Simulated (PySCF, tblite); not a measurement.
# C6H4BClO2: geometry, infrared bands and NMR shifts

Wanted: the infrared bands and NMR shifts of C6H4BClO2 (`ClB1Oc2ccccc2O1`), by calculation.

The runs use tblite 0.8.0 and PySCF 2.14.0, with density-fitted response routines of our own; the level of theory stands in each step. All values are computed, except where a source is named. Atoms count from 0, in the outputs and in this text.

## Step 1: Starting geometry

14 atoms, charge 0, multiplicity 1; geometry from: force field or distance geometry start.

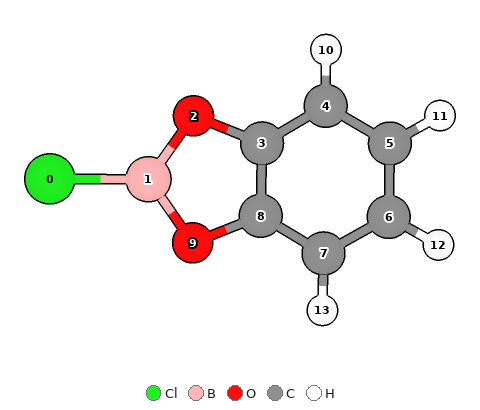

As it starts; chlorine green, boron pink, oxygen red, carbon grey, hydrogen white, atoms numbered.

## Step 2: Optimising the geometry with GFN2-xTB

What the job is given:

```
{"job": {"kind": "relax", "xc": "GFN2-xTB", "basis": "xTB"}, "charge": 0, "multiplicity": 1}
Cl     4.488200    -0.461600     0.322700
B      2.646800    -0.267100     0.181100
O      1.902700     0.943000     0.572900
C      0.582300     0.595700     0.278600
C     -0.550000     1.380800     0.470300
C     -1.805700     0.844000     0.116100
C     -1.897200    -0.463400    -0.394500
C     -0.737800    -1.246000    -0.556000
C      0.492700    -0.701500    -0.211600
O      1.721500    -1.318700    -0.305800
H     -0.468200     2.386000     0.852800
H     -2.698900     1.437300     0.247200
H     -2.871700    -0.870300    -0.642800
H     -0.805400    -2.258500    -0.953200
```

Started as:

```sh
> OMP_NUM_THREADS=1 python probes_run.py task.json out
```

The driver reads the jobs from task.json and runs them one after another.

Standard output:

```text
step      E/eV     max force
  0    -786.38754    3.175
  1    -786.71455    1.980
  2    -786.88468    1.290
  3    -786.93219    0.986
  4    -786.97924    0.780
  5    -786.99665    0.731
  6    -787.00659    0.224
  7    -787.00885    0.111
  8    -787.01029    0.138
  9    -787.01144    0.115
 10    -787.01185    0.042
 11    -787.01200    0.028
 12    -787.01209    0.034
 13    -787.01214    0.021
 14    -787.01217    0.017
 15    -787.01219    0.013
 16    -787.01220    0.015
 17    -787.01221    0.008
```

The steps of the relaxation:

```
step  energy from step 0 (eV)  largest force (eV/Å)
   0                   0.0000                3.1747
   1                  -0.3270                1.9801
   2                  -0.4971                1.2901
   3                  -0.5447                0.9863
   4                  -0.5917                0.7803
   5                  -0.6091                0.7314
   6                  -0.6191                0.2237
   7                  -0.6213                0.1108
   8                  -0.6228                0.1377
   9                  -0.6239                0.1150
  10                  -0.6243                0.0420
  11                  -0.6245                0.0282
  12                  -0.6245                0.0342
  13                  -0.6246                0.0212
  14                  -0.6246                0.0175
  15                  -0.6247                0.0128
  16                  -0.6247                0.0151
  17                  -0.6247                0.0081
```

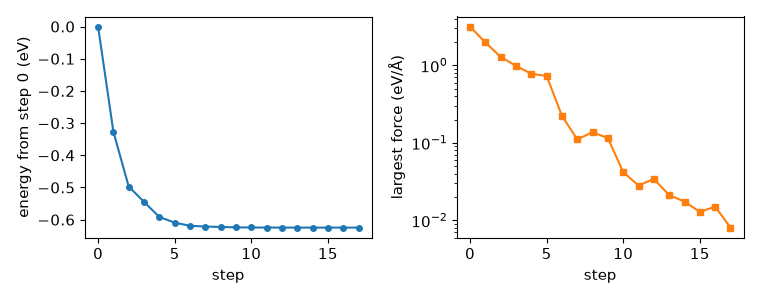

Energy and force, step by step.

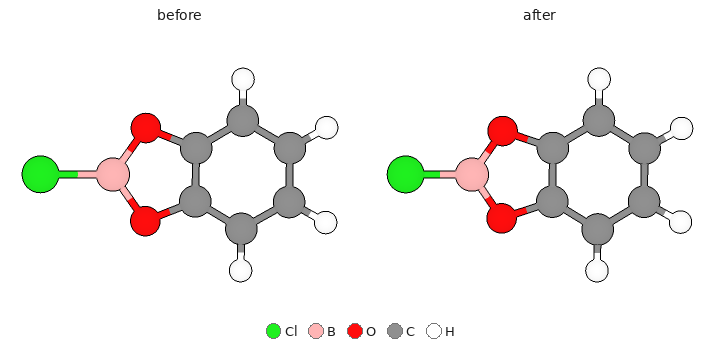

Before and after, at one scale.

Distances of close pairs at the start and the end, largest changes first:

```
  bond  before (Å)  after (Å)  change (Å)
Cl0–B1       1.857      1.702      -0.155
 B1–O9       1.483      1.378      -0.105
 B1–O2       1.474      1.378      -0.096
 O2–C3       1.397      1.368      -0.029
 C4–C5       1.411      1.388      -0.023
 C6–C7       1.408      1.388      -0.020
 C5–C6       1.407      1.388      -0.018
C7–H13       1.090      1.077      -0.013
```

The end geometry stands in the next job.

## Step 3: Infrared spectrum with GFN2-xTB

What the job is given:

```
{"job": {"kind": "ir", "xc": "GFN2-xTB", "basis": "xTB"}, "charge": 0, "multiplicity": 1}
Cl     4.277006    -0.438096     0.306753
B      2.587954    -0.264154     0.184605
O      1.899064     0.874644     0.540705
C      0.583771     0.596576     0.289279
C     -0.531633     1.388125     0.466922
C     -1.753630     0.829193     0.119848
C     -1.849256    -0.461892    -0.381552
C     -0.727650    -1.259082    -0.561397
C      0.487251    -0.704975    -0.216267
O      1.741638    -1.245672    -0.282700
H     -0.450440     2.389146     0.856536
H     -2.651154     1.415234     0.243912
H     -2.819490    -0.858046    -0.638659
H     -0.794108    -2.261473    -0.950153
```

Standard output:

```text
mode    cm-1     km/mol
  1      98.8      0.43
  2     179.4      0.39
  3     227.1      0.00
  4     289.3      1.46
  5     354.8      0.10
  6     403.7      4.59
  7     436.6      1.88
  8     546.5      0.00
  9     557.1      1.30
 10     584.3     47.98
 11     597.6      0.54
 12     702.3      0.00
 13     783.8     61.22
 14     802.2      6.18
 15     844.7     40.34
 16     845.6      6.73
 17     873.9      0.00
 18     900.8      2.11
 19     922.8      0.01
 20    1028.7     63.31
 21    1053.2      0.09
 22    1112.6    451.18
 23    1119.0     65.85
 24    1171.6     52.28
 25    1187.5     72.92
 26    1244.1      0.06
 27    1257.6    223.88
 28    1352.3      3.04
 29    1433.1    125.77
 30    1462.6      0.86
 31    1599.9      1.62
 32    1602.7      7.97
 33    3093.9      3.98
 34    3103.1     22.90
 35    3118.8     16.94
 36    3120.0      2.97
```

Which atoms move in the most intense modes:

```
cm⁻¹  km/mol                                   atoms
 784    61.2  H11 24 %, H12 24 %, H13 15 %, H10 15 %
1029    63.3               B1 45 %, O2 16 %, O9 16 %
1113   451.2               B1 73 %, O9 11 %, O2 11 %
1119    65.8  H13 16 %, H10 16 %, H12 11 %, H11 11 %
1172    52.3                      H11 33 %, H12 33 %
1188    72.9    C3 17 %, C8 16 %, H10 12 %, H13 12 %
1258   223.9                        C8 18 %, C3 18 %
1433   125.8      C8 21 %, C3 21 %, C4 16 %, C7 16 %
```

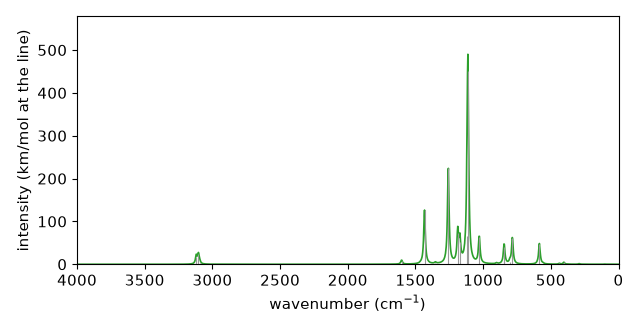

The infrared spectrum from these modes, unscaled. Lines are broadened to a width of 14 cm⁻¹ (Lorentzian).

## Step 4: NMR shieldings: PBE0/pcSseg-1

The job, as its differences from that of step 3:

```diff
@@ -1,2 +1,2 @@
-{"job": {"kind": "ir", "xc": "GFN2-xTB", "basis": "xTB"}, "charge": 0, "multiplicity": 1}
+{"job": {"kind": "nmr", "xc": "PBE0", "basis": "pcSseg-1"}, "charge": 0, "multiplicity": 1}
 Cl     4.277006    -0.438096     0.306753
```

Method: GIAO PBE0/pcSseg-1 NMR shielding, non-relativistic, gas phase.

Standard output:

```text
coarse grid: 13880 points
cycle   1  E = -865.8274276865  dE =  2.235e+00  |g| = 7.246e-01  |ddm| = 3.944e+00
cycle   2  E = -865.7339079021  dE =  9.352e-02  |g| = 1.029e+00  |ddm| = 1.216e+00
cycle   3  E = -865.9260965422  dE = -1.922e-01  |g| = 8.932e-02  |ddm| = 7.340e-01
cycle   4  E = -865.9276575876  dE = -1.561e-03  |g| = 3.745e-02  |ddm| = 1.088e-01
cycle   5  E = -865.9279758869  dE = -3.183e-04  |g| = 1.108e-02  |ddm| = 4.311e-02
cycle   6  E = -865.9280009013  dE = -2.501e-05  |g| = 4.013e-03  |ddm| = 1.248e-02
cycle   7  E = -865.9280049186  dE = -4.017e-06  |g| = 1.126e-03  |ddm| = 4.715e-03
final grid: 134112 points
cycle   8  E = -866.0035859822  dE = -3.298e-05  |g| = 1.222e-02  |ddm| = 3.968e-02
cycle   9  E = -866.0035463286  dE =  3.965e-05  |g| = 1.890e-02  |ddm| = 2.177e-02
cycle  10  E = -866.0036139675  dE = -6.764e-05  |g| = 1.280e-03  |ddm| = 1.399e-02
cycle  11  E = -866.0036143342  dE = -3.667e-07  |g| = 4.470e-04  |ddm| = 1.719e-03
cycle  12  E = -866.0036143795  dE = -4.527e-08  |g| = 1.385e-04  |ddm| = 5.087e-04
cycle  13  E = -866.0036143844  dE = -4.848e-09  |g| = 3.082e-05  |ddm| = 1.424e-04
cycle  14  E = -866.0036143846  dE = -2.219e-10  |g| = 6.384e-06  |ddm| = 3.600e-05
converged SCF energy = -866.0036143846

GIAO shielding tensors (ppm)
atom      isotropic    diamagn.    paramagn.     s11        s22        s33       span
  0 Cl     923.519    1147.053    -223.533    759.510    997.767   1013.281    253.771
  1 B       72.108     198.766    -126.658     60.050     73.172     83.104     23.054
  2 O      120.466     393.063    -272.597     -7.354    100.495    268.257    275.611
  3 C       30.390     257.388    -226.997    -46.831     28.550    109.453    156.284
  4 C       69.137     252.901    -183.764    -11.630     45.839    173.202    184.832
  5 C       58.886     253.859    -194.973    -47.111     45.090    178.679    225.790
  6 C       58.894     253.864    -194.971    -47.097     45.080    178.699    225.796
  7 C       69.141     252.902    -183.762    -11.655     45.872    173.205    184.860
  8 C       30.384     257.400    -227.016    -46.872     28.553    109.469    156.341
  9 O      120.398     393.072    -272.674     -7.431    100.399    268.225    275.656
 10 H       24.156      30.233      -6.077     19.910     25.038     27.518      7.608
 11 H       24.238      29.896      -5.658     20.355     25.564     26.794      6.439
 12 H       24.238      29.896      -5.658     20.355     25.564     26.794      6.438
 13 H       24.156      30.235      -6.079     19.911     25.035     27.522      7.611
```

Run time: 39 s. Hardware: 1 thread of Arm Neoverse V1, shared host; peak memory 0.91 GiB.

Shifts follow as δ = σ(reference) − σ, with reference shieldings (ppm) from runs at the same level and on the same kind of geometry: ¹H TMS 31.72, ¹³C TMS 186.9, ¹⁷O H2O 336.1, ¹¹B BF3·OEt2 100.1, ³⁵Cl HCl 950. The references are single molecules in the gas phase, so shifts against H2O, NH3, PH3, H3PO4 or CFCl3 are not on the usual liquid scales and can be off by tens of ppm. Atoms listed in one row are averaged.

```
   atoms                                    environment  σ (ppm)  δ (ppm)  δ scaled to CDCl3
  C3, C8                 aromatic carbon bearing oxygen     30.4    156.5              150.9
  C5, C6                                    aromatic CH     58.9    128.0              123.0
  C4, C7                                    aromatic CH     69.1    117.8              113.0
H10, H13                     hydrogen on an aromatic CH    24.16     7.56               7.23
H11, H12                     hydrogen on an aromatic CH    24.24     7.48               7.16
     Cl0                           chlorine bonded to B      924       26                  –
      B1  boron bonded to Cl, 2 O, in a 5-membered ring     72.1     28.0                  –
  O2, O9    oxygen bonded to C, B, in a 5-membered ring    120.4    215.6                  –
```

The scaled column applies a straight-line fit of computed shieldings to shifts measured in CDCl3, with any fitted terms for Cl, Br or S neighbours (root-mean-square error 0.16 ppm for H, 1.9 ppm for C).

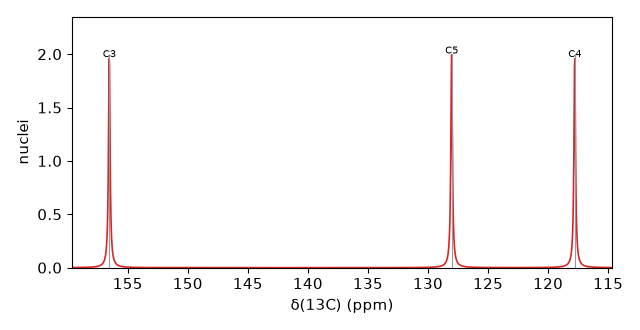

¹³C lines at the computed shifts, without couplings. Lines are broadened to a width of 0.16 ppm (Lorentzian).

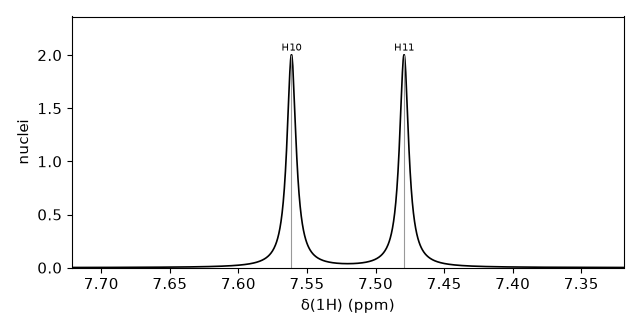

¹H lines at the computed shifts, without couplings. Lines are broadened to a width of 0.01 ppm (Lorentzian).

The run also stored atomic charges by several schemes (e):

```
 atoms  Mulliken    IAO  Hirshfeld  ESP fit
   Cl0     -0.19  -0.04      -0.06    -0.12
    B1      0.58   0.44       0.24     0.52
O2, O9     -0.44  -0.36      -0.16    -0.43
C3, C8      0.18   0.16       0.06     0.38
C4, C7     -0.06  -0.18      -0.06    -0.37
C5, C6     -0.08  -0.16      -0.05    -0.17
```

IAO charges:

Cl0 -0.04; B1 0.44; O2 -0.36; C3 0.16; C4 -0.18; C5 -0.16; C6 -0.16; C7 -0.18; C8 0.16; O9 -0.36; H10 0.17; H11 0.16; H12 0.16; H13 0.17

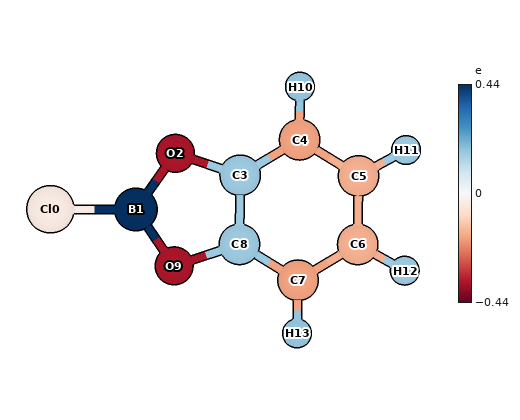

IAO charges, as colours on the atoms.

Mayer bond orders: Cl0–B1 1.15, B1–O2 1.17, O2–C3 0.89, C3–C4 1.43, C4–C5 1.42, C5–C6 1.46, C6–C7 1.42, C7–C8 1.43, C8–O9 0.89, O9–B1 1.17, C8–C3 1.33.

Ring of atoms B1, O2, C3, C8, O9: NICS(0) -5.5, NICS(1) -4.8, NICS(1)zz -9.5 ppm (means of both faces).

Ring of atoms C3, C4, C5, C6, C7, C8: NICS(0) -11.1, NICS(1) -11.8, NICS(1)zz -28.8 ppm (means of both faces).

Orbitals, density, ELF and potential are computed afterwards from the orbital file.

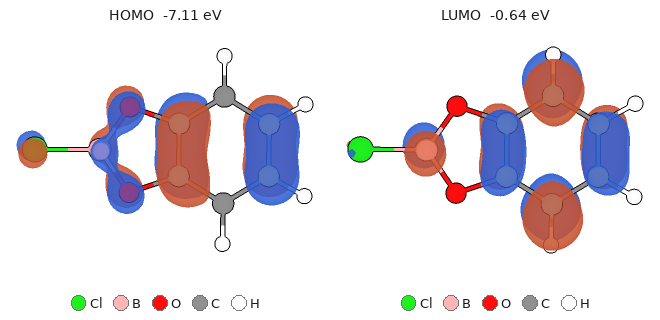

Frontier orbitals at PBE0/pcSseg-1; each surface holds 70 % of the orbital's density, blue and red mark the sign.

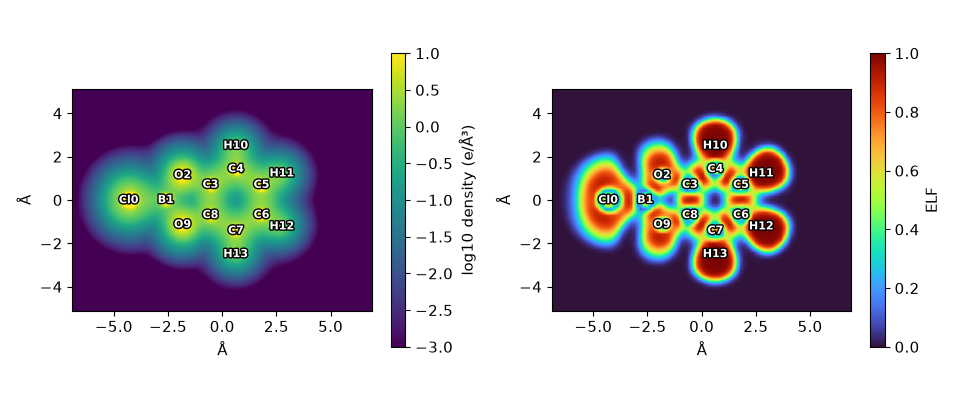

Density (left) and ELF (right) in a plane through or near 14 of the atoms.

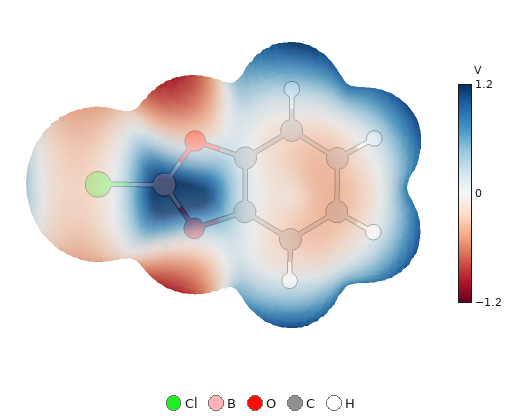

Electrostatic potential on the surface of density 0.002 e/bohr³; red is low, blue high. It runs from -0.88 V near O2 to 1.20 V near B1.

## Step 5: What came out

| quantity | value |
| --- | --- |
| strongest single infrared mode (GFN2-xTB) | 1113 cm⁻¹, 451 km/mol |
| zero-point energy (GFN2-xTB) | 57.2 kcal/mol |
| ¹³C shifts against TMS (PBE0/pcSseg-1, means over atoms taken as alike) | 156.5, 128.0, 117.8 ppm |
| ¹H shifts against TMS (PBE0/pcSseg-1, means over atoms taken as alike) | 7.56, 7.48 ppm |
| ³⁵Cl shifts against HCl (PBE0/pcSseg-1) | 26 ppm |
| ¹¹B shifts against BF3·OEt2 (PBE0/pcSseg-1) | 28.0 ppm |
| ¹⁷O shifts against H2O (PBE0/pcSseg-1, means over atoms taken as alike) | 215.6 ppm |
| surface potential, least and greatest | -0.88 V and 1.20 V |

What this shows: Over 17 steps the energy fell by 0.625 eV; of the close pairs, Cl0–B1 changed most, 1.857 to 1.702 Å. No mode is imaginary among the 36: a minimum at this level. The strongest single mode, at 1113 cm⁻¹, moves mainly B1. GFN2-xTB is a fitted tight-binding method: band positions and strengths are rough. Its intensities can rank the bands wrongly. At PBE0/pcSseg-1: The widest tensor belongs to O2, O9: span 276 ppm, with a paramagnetic part of -273 ppm. NICS(1)zz of -29 ppm above the planar ring from C3 marks a diatropic (aromatic) ring current. At PBE0/pcSseg-1, counted by nearest atom on the grid, the HOMO lies on 4 C atoms about 18 % each; O2, O9 about 6 % each, the LUMO on C4, C7 about 22 % each; 4 C atoms about 8 % each.
